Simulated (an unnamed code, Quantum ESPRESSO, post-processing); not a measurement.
# Screening and band shifts of 1T-HgF2, 1 layer, part 5 of 5

Aim: how 1T-HgF2, 1 layer screens a field along its normal, and what the field does to its bands.

Quantum ESPRESSO 7.5; plane-wave DFT, PBE, GBRV ultrasoft pseudopotentials; geometry and cross-check by the unnamed code with PAW datasets.

So far. Step 13 (Bands along a path: field 0.4 V/Å): Upper empty bands that drop with the field can be states of the vacuum, held by the sawtooth; they depend on the cell's width. Step 13 (Bands along a path: field 0.4 V/Å): Along this path the valence top lies at Γ and the conduction bottom at Γ.

### 14. Valence density

plot_num = 0 writes the valence density.

File f0.rho.in:

```
&inputpp
  prefix = 'f0'
  outdir = './out'
  filplot = 'f0.rho.dat'
  plot_num = 0
/
```

The run is started by

```
OMP_NUM_THREADS=1 mpirun -n 4 pp.x -in f0.rho.in > f0.rho.out
```

Numbers of over 12 decimals in the logs are rounded to 6 here.

Log:

```text
[banner, memory and clock lines left out]
Program POST-PROC v.7.5 starts

          URL

     ./out/f0.save/

     IMPORTANT: XC functional enforced from input :
     Exchange-correlation= PBE
                           (   1   4   3   4   0   0   0)
     Any further DFT definition will be discarded
     Please, verify this is what you really want

     negative rho (up, down):  3.022E-04 0.000E+00

     Adding external electric field

     Computed dipole along edir(3) :
        Dipole                0.0000 Ry au,          0.0000 Debye
        Dipole field          0.0000 Ry au,

        Potential amp.       -0.0000 Ry
        Total length         34.8180 bohr

     Calling punch_plot, plot_num =   0
     Writing data to file  f0.rho.dat
     Message from routine chdens:
     namelist plot not found or invalid, exiting
```

Numbers from this step:

- electrons by integration: 26.00 e

The valence density, planar mean oscillates, so the rows of the table below give means over windows of 1 Å about each position, cut where the curve ends. Its maxima inside the range that stand out by 2 % of the span (Å: e/Å³): 8.6: 0.854, 9.6: 0.834, 10.6: 0.854. Its minima: 9.1: 0.669, 10.1: 0.669.

Mean over planes. Table of valence density, planar mean by z; means over each step:

```
z (Å)  valence density, planar mean (e/Å³)
    5                               4.1e-6
    6                               1.3e-4
    7                              0.00535
    8                                0.262
    9                                0.757
   10                                0.757
   11                                0.414
   12                               0.0113
   13                               2.7e-4
   14                               7.9e-6
```

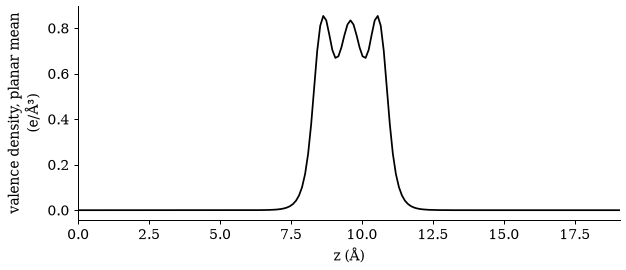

Valence density, planar mean, plotted against z.

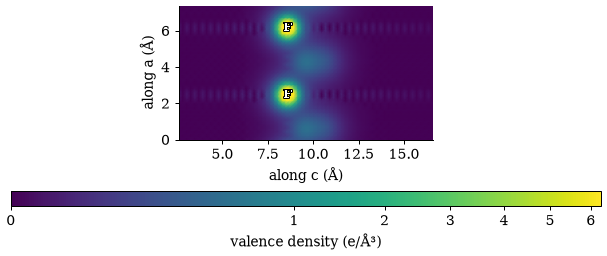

Valence density in the ca plane at fractional y = 0.333, with atoms of F within 0.2 Å of it. It is the smooth field of the valence electrons, not physical close to the nuclei. The colour scale is stretched toward low values. The far vacuum is left out of the map.

The density integrates to 26.000 electrons, as the 26 of the input ask.

### 15. Density by pp.x

File f2.rho.in:

```
&inputpp
  prefix = 'f2'
  outdir = './out'
  filplot = 'f2.rho.dat'
  plot_num = 0
/
```

The run is started by

```
OMP_NUM_THREADS=1 mpirun -n 4 pp.x -in f2.rho.in > f2.rho.out
```

### 16. Charge moved by a field of 0.2 V/Å

This step gave:

```
largest charge moved across a plane : 9.29e-4 e/Å²
dipole step                         : -0.4978 eV
```

The planar mean oscillates, so the rows of the table below give means over windows of 1 Å about each position, cut where the curve ends. Its maxima inside the range that stand out by 2 % of the span (Å: e/Å³): 8.0: 6.2e-4, 8.7: 6.4e-4, 9.8: 1.0e-4, 10.8: -3.7e-4. Its minima: 8.4: 3.6e-4, 9.4: -1.0e-4, 10.4: -6.4e-4, 11.2: -6.2e-4.

The planar mean by z; means over each step:

```
z (Å)  planar mean (e/Å³)
    4              5.0e-8
    5              8.0e-7
    6              1.2e-5
    7              1.3e-4
    8              4.9e-4
    9              2.7e-4
   10             -1.8e-4
   11             -5.2e-4
   12             -1.9e-4
   13             -1.8e-5
   14             -1.1e-6
   15             -6.1e-8
```

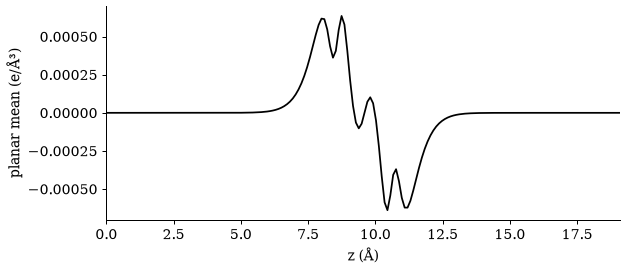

Planar mean, plotted against z.

Table of running integral, electrons below z by z:

```
z (Å)  running integral, electrons below z (e/Å²)
    4                                      1.5e-8
    5                                      2.4e-7
    6                                      3.9e-6
    7                                      5.2e-5
    8                                      4.2e-4
    9                                      9.1e-4
   10                                      9.3e-4
   11                                      4.7e-4
   12                                      6.0e-5
   13                                      4.2e-6
   14                                      2.4e-7
   15                                      1.3e-8
```

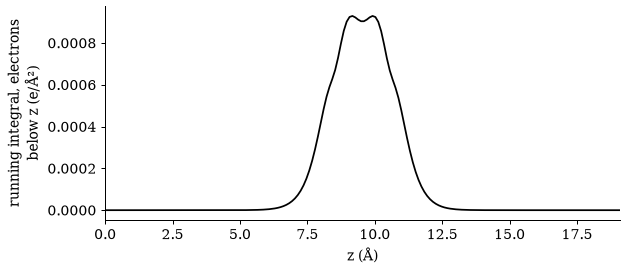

Running integral, electrons below z against z.

### 17. Polarisability from the dipole between 0 and 0.1 V/A

Read from the output:

- change of slope in the vacuum: 0.10000 eV/Å
- polarisability a cell: 2.332 Å³
- sheet polarisability 4πα/A: 2.488 Å

Table of change of the potential energy, second field less first by z:

```
z (Å)  change of the potential energy, second field less first (eV)
    0                                                        -0.417
    1                                                        -0.735
    2                                                        -0.635
    3                                                        -0.535
    4                                                        -0.435
    5                                                        -0.335
    6                                                        -0.235
    7                                                        -0.137
    8                                                       -0.0518
    9                                                       -0.0102
   10                                                       0.00687
   11                                                        0.0403
   12                                                         0.119
   13                                                         0.216
   14                                                         0.316
   15                                                         0.416
   16                                                         0.516
   17                                                         0.616
   18                                                         0.716
   19                                                       -0.0177
```

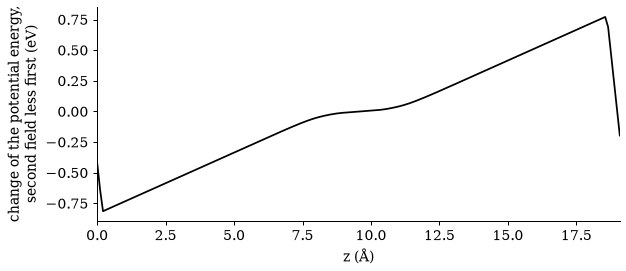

Change of the potential energy, second field less first against z.

### 18. Dipole against field

Dipole along the normal, dipole moment against applied field:

```
applied field (V/Å)  dipole along the normal, dipole moment (e·Å)
              0.000                                             0
              0.100                                        0.0162
              0.200                                        0.0324
              0.400                                        0.0648
```

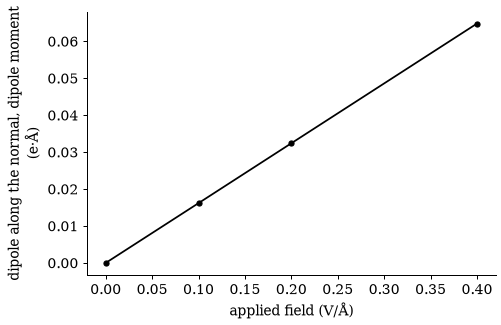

Dipole along the normal, dipole moment, plotted against applied field.

### 19. The same in the unnamed code: field 0.1 V/Å

As a check, the same structure is run in the unnamed code.

Level of this step: plane-wave DFT, PBE, unnamed-code PAW (unnamed code).

File input.yaml:

```yaml
crystal:
  lattice:
    - [3.6880317683, 0.0, 0.0]
    - [-1.8440158842, 3.1939292013, 0.0]
    - [0.0, 0.0, 19.1925758578]
  atoms:
    - { symbol: F, position: [0.6666666667, 0.3333333333, 0.4479192506] }
    - { symbol: Hg, position: [0.0, 0.0, 0.4999999605] }
    - { symbol: F, position: [0.3333333333, 0.6666666667, 0.5520807889] }
kpoints:
  mp_grid: { grid: [12, 12, 1] }
hamiltonian:
  xc: pbe
scf:
  occupations: { method: fermi_dirac, width: 0.054 }
  convergence: { dr2_threshold: 1.0e-09 }
efield:
  axis: 3
  dipole_correction: true
  ramp_position: 0.97
  ramp_width: 0.04
  amplitude: 0.1
output:
  write_potential: true
  write_density: true
  volumetric_format: npy
```

The run is started by

```
dft run input.yaml --threads 4 --pin off --max-ram 8192MiB --backend cpu --events-out ev --progress --plain --runs-dir out
```

Log:

```text
[...]
Crystal: 3 atoms, lattice volume = 226.075 Å³
Basis set: ecut = 420 eV, 4433 PW (Γ)
Bands: 21, of which v1, the nominal top of the filled ones, is band 17 counted from 1 (16 counted from 0)
Symmetry: 6 space group operations
k-points: 19 of 144 (time reversal used)
[...]
SCF iter   1: F=—  HF=-15430.609679 eV  |F-HF|=—  |Δ(HF+E_count)|=         —  Δρ=5.26e-2  dr2=6.54e0  ethr=3.10e-3  p=0.021 e·Å  D=1.65e-2 V/Å  ΔV_dip=-0.32 eV  dr2_dipole=6.15e-5  V_vac-E_F(+/−)=7.79/6.42 eV  ⟨swp⟩=6.4  Hψ=1899  notcnv=0
[...]
SCF iter  10: F=-15428.663747 eV  HF=-15428.663747 eV  |F-HF|=5.28e-11  |Δ(HF+E_count)|=   8.80e-9  Δρ=3.85e-7  dr2=2.54e-10  ethr=2.94e-12  p=0.016 e·Å  D=1.30e-2 V/Å  ΔV_dip=-0.25 eV  dr2_dipole=1.43e-14  V_vac-E_F(+/−)=7.88/6.44 eV  ⟨swp⟩=4.7  Hψ=1244  notcnv=0
SCF 1 converged in 10 iterations: F = -15428.663747 eV  dr2 = 2.54e-10
[...]
SCF converged after 10 iterations
Free energy (F): -15428.663747 eV
[...]
Internal energy: -15428.663747 eV  (E = F + TS)
E sigma→0 (E₀):  -15428.663747 eV
Fermi energy:    -4.284835 eV
Dipole field:    D = 0.012987 V/Å  (p = 0.016226 e·Å, saw-weighted, corrected)
Work function:   not extracted (applied field tilts the vacuum); planar V_es + V_field profile in the machine report
[...]
--- Band table (eV; the first three rows and the last of 19) ---
  k-point 0: bands = [... 13 lower, -7.1438, -6.7732, -5.2693, -5.2693, -3.4206, 1.1593, 2.4456, 3.1924]
  k-point 1: bands = [... 13 lower, -6.9275, -6.7399, -5.3716, -5.2960, -3.2527, 1.2886, 2.5453, 3.2802]
  k-point 2: bands = [... 13 lower, -6.8515, -6.6669, -5.6325, -5.3579, -2.7938, 1.6480, 2.8409, 3.5369]
  k-point 18: bands = [... 13 lower, -7.2185, -7.2096, -5.8890, -5.8817, -0.4282, 4.3921, 4.6821, 4.7071]
```

Elapsed: 2.9 s, on 4 threads; peak memory 0.46 GiB; 11 s of CPU time.

Read from the output:

* free energy: -15428.6637 eV
* Fermi energy: -4.285 eV
* gap by band count: 1.849 eV
* dipole along the normal: 0.01623 e·Å

At 0.1 V/Å the unnamed code's dipole is 0.0162 e Å against 0.0162 from pw.x.

### 20. Cross-check with the unnamed code: field -0.1 V/Å

input.yaml, as its differences from the input of step 19:

```diff
@@ -21,3 +21,3 @@
   ramp_width: 0.04
-  amplitude: 0.1
+  amplitude: -0.1
 output:
```

Log:

```text
[...]
Crystal: 3 atoms, lattice volume = 226.075 Å³
Basis set: ecut = 420 eV, 4433 PW (Γ)
Bands: 21, of which v1, the nominal top of the filled ones, is band 17 counted from 1 (16 counted from 0)
Symmetry: 6 space group operations
k-points: 19 of 144 (time reversal used)
[...]
--- Band table (eV; the first three rows and the last of 19) ---
  k-point 0: bands = [... 13 lower, -7.1772, -6.8066, -5.3027, -5.3027, -3.4540, 1.1259, 2.4389, 3.2000]
  k-point 1: bands = [... 13 lower, -6.9609, -6.7733, -5.4050, -5.3294, -3.2861, 1.2552, 2.5382, 3.2880]
  k-point 2: bands = [... 13 lower, -6.8849, -6.7003, -5.6659, -5.3913, -2.8272, 1.6147, 2.8321, 3.5454]
  k-point 18: bands = [... 13 lower, -7.2519, -7.2430, -5.9224, -5.9151, -0.4616, 4.3587, 4.6487, 4.6737]
[key lines of the parts left out:]
SCF converged after 10 iterations
Free energy (F): -15428.663746 eV
Fermi energy:    -4.318236 eV
Dipole field:    D = -0.012979 V/Å  (p = -0.016216 e·Å, saw-weighted, corrected)
```

Wall time 2.9 s (4 threads); peak memory 0.46 GiB; 11 s of CPU time.

Numbers from this step:

| Quantity | Value |
| --- | --- |
| Fermi energy | -4.318 eV |
| dipole along the normal | -0.01622 e·Å |

### 21. Dipole against field, the unnamed code

The dipole along the normal, dipole moment by applied field:

```
applied field (V/Å)  dipole along the normal, dipole moment (e·Å)
            -0.1000                                       -0.0162
             0.0000                                        6.6e-6
             0.1000                                        0.0162
```

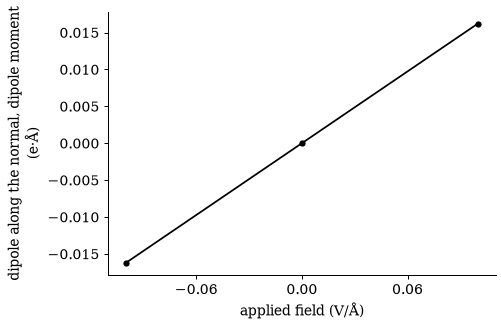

Dipole along the normal, dipole moment, plotted against applied field.

### 22. Ground state, with K_POINTS = [4, 4, 1] and conv_thr = 0.0001

A sensitivity test on the input.

Level of this step: plane-wave DFT, PBE, GBRV ultrasoft pseudopotentials (Quantum ESPRESSO 7.5).

File f1.w0.in:

```
&control
  prefix = 'f1.w0'
  outdir = './out'
  pseudo_dir = './pseudo'
  calculation = 'scf'
  tprnfor = .true.
  tefield = .true.
  dipfield = .true.
/
&system
  ibrav = 0
  nat = 3
  ntyp = 2
  ecutwfc = 40
  ecutrho = 200
  occupations = 'smearing'
  smearing = 'fd'
  degauss = 0.004
  edir = 3
  emaxpos = 0.97
  eopreg = 0.04
  eamp = 0.00194469
/
&electrons
  conv_thr = 0.0001
  mixing_beta = 0.4
  electron_maxstep = 120
  mixing_mode = 'plain'
/
ATOMIC_SPECIES
  F   18.9984  f_pbe_v1.4.uspp.F.UPF
  Hg  200.5920  hg_pbe_v1.uspp.F.UPF
CELL_PARAMETERS angstrom
  3.68803176833140 -0.00000000000000 0.00000000000000
  -1.84401588416570 3.19392920133904 0.00000000000000
  0.00000000000000 0.00000000000000 19.19257585780000
ATOMIC_POSITIONS crystal
  F   0.666666666667 0.333333333333 0.447919250587
  Hg  -0.000000000000 -0.000000000000 0.499999960498
  F   0.333333333333 0.666666666667 0.552080788914
K_POINTS automatic
  4 4 1 0 0 0
```

The run is started by

```
OMP_NUM_THREADS=1 mpirun -n 4 pw.x -nk 1 -in f1.w0.in > f1.w0.out
```

Log:

```text
[banner, memory and clock lines left out]
Program PWSCF v.7.5 starts
[citation notice left out]

[...]
bravais-lattice index     =            0
     lattice parameter (alat)  =       6.9694  a.u.
     unit-cell volume          =    1525.6321 (a.u.)^3
     number of atoms/cell      =            3
     number of atomic types    =            2
     number of electrons       =        26.00
     number of Kohn-Sham states=           17
     kinetic-energy cutoff     =      40.0000  Ry
     charge density cutoff     =     200.0000  Ry
     scf convergence threshold =      1.0E-04
     mixing beta               =       0.4000
     number of iterations used =            8  plain     mixing
     Exchange-correlation= SLA  PW   PBE  PBE
                           (   1   4   3   4   0   0   0)

[...]
PseudoPot. # 1 for F  read from file:
     ./pseudo/f_pbe_v1.4.uspp.F.UPF
     Pseudo is Ultrasoft, Zval =  7.0
     Generated by new atomic code, or converted to UPF format
     Using radial grid of  799 points,  4 beta functions with:
                l(1) =   0
                l(2) =   0
                l(3) =   1
                l(4) =   1
     Q(r) pseudized with  8 coefficients,  rinner =    0.950   0.950   0.950

     PseudoPot. # 2 for Hg read from file:
     ./pseudo/hg_pbe_v1.uspp.F.UPF
     Pseudo is Ultrasoft + core correction, Zval = 12.0
     Generated by new atomic code, or converted to UPF format
     Using radial grid of  985 points,  6 beta functions with:
                l(1) =   0
                l(2) =   0
                l(3) =   1
                l(4) =   1
                l(5) =   2
                l(6) =   2
     Q(r) pseudized with  8 coefficients,  rinner =    2.000   2.000   2.000
                                                       2.000   2.000

     atomic species   valence    mass     pseudopotential
     F                 7.00    18.99840     F ( 1.00)
     Hg               12.00   200.59200     Hg( 1.00)

     No symmetry found

[...]
number of k points=    10  Fermi-Dirac smearing, width (Ry)=  0.0040
[...]
Dense  grid:    72991 G-vectors     FFT dimensions: (  32,  32, 180)

     Smooth grid:    51897 G-vectors     FFT dimensions: (  30,  30, 150)

     Initial potential from superposition of free atoms

     starting charge      25.9999, renormalised to      26.0000

     negative rho (up, down):  3.509E-04 0.000E+00

     Adding external electric field

     Computed dipole along edir(3) :
        Dipole               -0.0000 Ry au,         -0.0000 Debye
        Dipole field         -0.0000 Ry au,

        E field amplitude [Ha a.u.]:  1.9447E-03
        Potential amp.        0.1354 Ry
        Total length         34.8180 bohr

     Starting wfcs are   17 randomized atomic wfcs

     Self-consistent Calculation

     iteration #  1     ecut=    40.00 Ry     beta= 0.40
     Davidson diagonalization with overlap
     ethr =  1.00E-02,  avg # of iterations =  4.1

     negative rho (up, down):  6.299E-05 0.000E+00

     Adding external electric field

     Computed dipole along edir(3) :
        Dipole                0.0251 Ry au,          0.0638 Debye
        Dipole field          0.0002 Ry au,

        E field amplitude [Ha a.u.]:  1.9447E-03
        Potential amp.        0.1210 Ry
        Total length         34.8180 bohr

     total energy              =    -204.85399626 Ry
     estimated scf accuracy    <       0.50244419 Ry

     iteration #  2     ecut=    40.00 Ry     beta= 0.40
[...]
negative rho (up, down):  5.465E-05 0.000E+00

[...]
Dipole                0.0283 Ry au,          0.0720 Debye
[...]
E field amplitude [Ha a.u.]:  1.9447E-03
[...]
total energy              =    -204.97936400 Ry
     estimated scf accuracy    <       0.07343611 Ry

     iteration #  3     ecut=    40.00 Ry     beta= 0.40
[...]
negative rho (up, down):  1.546E-04 0.000E+00

[...]
Dipole                0.0317 Ry au,          0.0806 Debye
[...]
E field amplitude [Ha a.u.]:  1.9447E-03
[...]
total energy              =    -204.98762662 Ry
     estimated scf accuracy    <       0.00737641 Ry

     iteration #  4     ecut=    40.00 Ry     beta= 0.40
[...]
negative rho (up, down):  2.163E-04 0.000E+00

[...]
Dipole                0.0298 Ry au,          0.0759 Debye
[...]
E field amplitude [Ha a.u.]:  1.9447E-03
[...]
total energy              =    -204.98813443 Ry
     estimated scf accuracy    <       0.00029295 Ry

     iteration #  5     ecut=    40.00 Ry     beta= 0.40
[...]
negative rho (up, down):  3.024E-04 0.000E+00

[...]
Dipole                0.0335 Ry au,          0.0850 Debye
[...]
E field amplitude [Ha a.u.]:  1.9447E-03
[...]
End of self-consistent calculation

          k = 0.0000 0.0000 0.0000 (  6367 PWs)   bands (ev):

   -26.4630 -26.0619 -10.8000 -10.8000 -10.2306  -9.2293  -9.2293  -7.6372
    -7.5525  -7.5525  -7.1799  -5.6475  -5.6474  -3.8819   0.7658   1.8811
     2.7007

          k = 0.0000 0.2887 0.0000 (  6496 PWs)   bands (ev):

   -26.3659 -26.1067 -10.5135 -10.4477 -10.0474  -9.5116  -9.3457  -8.4393
    -7.6430  -7.3836  -7.0376  -6.2936  -5.7944  -2.6237   1.7822   2.7733
     3.4193

[...]
the Fermi energy is    -4.7390 ev

!    total energy              =    -204.98818371 Ry
     estimated scf accuracy    <       0.00003652 Ry
     smearing contrib. (-TS)   =      -0.00000000 Ry
     internal energy E=F+TS    =    -204.98818371 Ry

     The total energy is F=E-TS. E is the sum of the following terms:
     one-electron contribution =    -932.07598412 Ry
     hartree contribution      =     477.36968235 Ry
     xc contribution           =     -57.71371399 Ry
     ewald contribution        =     307.43195297 Ry
     electric field correction =      -0.00012091 Ry

     convergence has been achieved in   5 iterations

     negative rho (up, down):  3.024E-04 0.000E+00

     Forces acting on atoms (cartesian axes, Ry/au):

     atom    1 type  1   force =    -0.00000328    0.00001607   -0.00546288
     atom    2 type  2   force =     0.00007447   -0.00000854    0.00356452
     atom    3 type  1   force =    -0.00007119   -0.00000752    0.00189836

     Total force =     0.006794     Total SCF correction =     0.019669
     SCF correction compared to forces is large: reduce conv_thr to get better values

[...]
```

The changed values were drawn from a wide range, not chosen for quality; the comparison shows what they did here together.

Beside the run it was changed from:

```
                     quantity   this run  unchanged run  difference
dipole along the normal (e·Å)    0.01770        0.01620      0.0015
             free energy (eV)  -2789.006      -2789.007      9.5e-4
               SCF iterations          5              7
```

The free energy moves by +0.32 meV an atom.

This run starts from superposed atoms, the unchanged one from a saved density, so their iteration counts don't compare.

The physical values in this table move by up to 9.3 %.

### 23. By hand

α = Δp/E = (0.01620 − (0.00000)) e Å / 0.1 V/Å = 0.1620 e Å²/V; times e/(4πε₀) = 14.40 V Å this is 2.332 Å³. With A = 11.779 Å², 4πα/A = 2.488 Å.

### 24. Summary of results

* polarisability along the normal, a cell: 2.33 Å³
* sheet polarisability 4πα/A: 2.49 Å
* dipole without a field: 0 e·Å
* Kohn-Sham ionisation potential, upper face: 8.15 eV
* gap along the path at 0 V/Å: 1.77 eV
* gap along the path at 0.2 V/Å: 1.77 eV
* gap along the path at 0.4 V/Å: 1.76 eV

The sheet answers a field with a polarisability of 2.33 Å³ a cell, or 4πα/A = 2.49 Å (PBE, GBRV ultrasoft). In pw.x the dipole follows the field linearly over the range tried. A perfect conductor 2.49 Å thick would screen alike; the outer atoms lie 2.00 Å apart. At 0.1 V/Å the sheet takes 0.249 eV off the potential drop. At 0.2 V/Å the gap along the path is unchanged within 0.01 eV. Quantum ESPRESSO and the unnamed code give 2.332 and 2.336 Å³ for the polarisability (pw.x from 0 and 0.1 V/Å, the unnamed code from ±0.1 V/Å), which agree. The ions stay at their zero-field places, so this is the electrons' response alone. Semilocal gaps are too small, and in strong fields empty levels can belong to the vacuum. Spin-orbit coupling is left out; depending on the atoms that carry the levels of interest, it can split and shift them by tenths of an eV to an eV or more.

[Logs are printed without paths, hosts, clocks, repeated set-up lines and the standing remarks that a program may print on its own settings, such as how far it seeks lower states.]

[Hosts, paths, dates, database ids (printed as entryN), source tags and the programs' standing remarks are cut or masked in the printed files.]

[Maps of the electrostatic potential energy from the unnamed code leave out the sawtooth potential of an applied field or a dipole correction, so their vacuum need not be flat; planar profiles and work functions include it.]
